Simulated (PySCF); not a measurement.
# C₄H₁₁NSi₂ (SMILES CN(C)[SiH2]C#C[SiH3]): what the fields show

Input

```
{"job": {"kind": "nmr", "xc": "PBE0", "basis": "pcSseg-1"}, "charge": 0, "multiplicity": 1}
C     -2.827552     0.807526     0.124440
N     -1.498528     0.313365    -0.121419
C     -1.403525    -1.113740     0.053243
Si    -0.399941     1.185511    -1.119724
C      1.259310     0.436989    -0.782686
C      2.351930    -0.038045    -0.567304
Si     4.010709    -0.765592    -0.202732
H     -3.154926     0.510119     1.125303
H     -2.835864     1.892949     0.062799
H     -3.552499     0.413338    -0.599869
H     -1.725476    -1.384785     1.063498
H     -0.372426    -1.430593    -0.082829
H     -2.036129    -1.656744    -0.661065
H     -0.637651     1.109018    -2.576175
H     -0.465459     2.577178    -0.662221
H      3.825382    -1.913543     0.690769
H      4.620410    -1.197020    -1.464199
H      4.833477     0.260388     0.443756
```

Command:

```sh
OMP_NUM_THREADS=1 python probes_run.py task.json out
```

Geometry: GFN2-xTB.

Computed with PySCF, PBE0/pcSseg-1, SCF density, gas phase, non-relativistic.

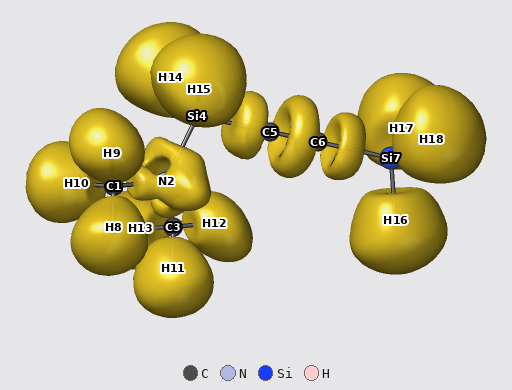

Figure 1. Isosurface of the ELF at 0.75 (yellow), seen at a tilt. Only the valence region is drawn (cores and ρ < 0.01 e/Å³ removed).

Where are the electrons localised?

The surface consists of one region between bonded C–C atoms (shared pairs), two regions between bonded C–Si atoms (shared pairs), eleven regions around hydrogen nuclei and one region on N in which the atom's valence shell and bonds are merged. Profiles from the grid: C–C (1.21 Å): the ELF peaks at about 0.85 between the atoms: a multiple bond. C–N (1.44 Å): the ELF peaks at about 0.90 between the atoms: a covalent bond.

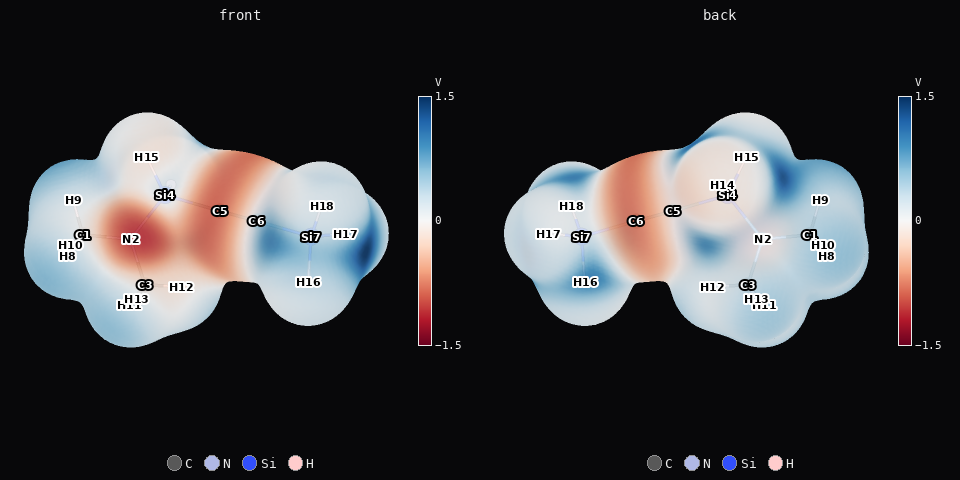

Figure 2. The electrostatic potential painted on the density surface at 0.002 e/bohr³, seen from the front and from behind; red is negative and blue positive.

Where is the surface potential most negative and most positive?

The most negative region (about −1.1 V, or −25 kcal/mol for a unit charge) lies over N2, the most positive (about +1.3 V, or +30 kcal/mol for a unit charge) over Si4 and Si7. N2 is a likely acceptor of a hydrogen bond.

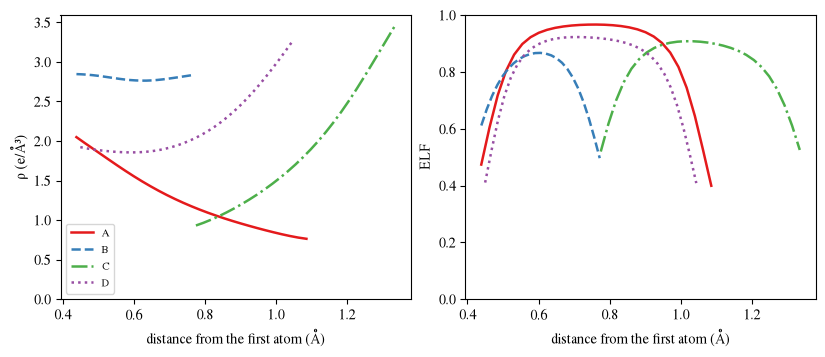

Figure 3. Electron density and electron localisation function along straight lines between neighbouring atoms. The curves leave out the atomic cores.

Which curve belongs to which contact (C–C, C–N, C–Si and Si–N)? The first atom named is at distance zero.

Curve A: C–Si (1.85 Å): the density is about 0.93 e/Å³ at the midpoint; the ELF peaks at about 0.95 between the atoms, as expected for a covalent bond. Curve B: C–C (1.21 Å): ρ at the midpoint is about 2.8 e/Å³; the ELF peaks at about 0.85 between the atoms (a multiple bond). Curve C: Si–N (1.72 Å): ρ at the midpoint is about 1.1 e/Å³; the ELF peaks at about 0.90 between the atoms: a shared but strongly polarised pair. Curve D: C–N (1.44 Å): the density is about 1.9 e/Å³ at the midpoint; the ELF peaks at about 0.90 between the atoms: a covalent bond.

A run of the PBE0/pcSseg-1 NMR shielding calculation behind this (18 atoms in its input) needed 39 s on one thread of AMD EPYC 7B13, with a peak memory of 1 GiB. The host was shared with other jobs, which can slow a run.
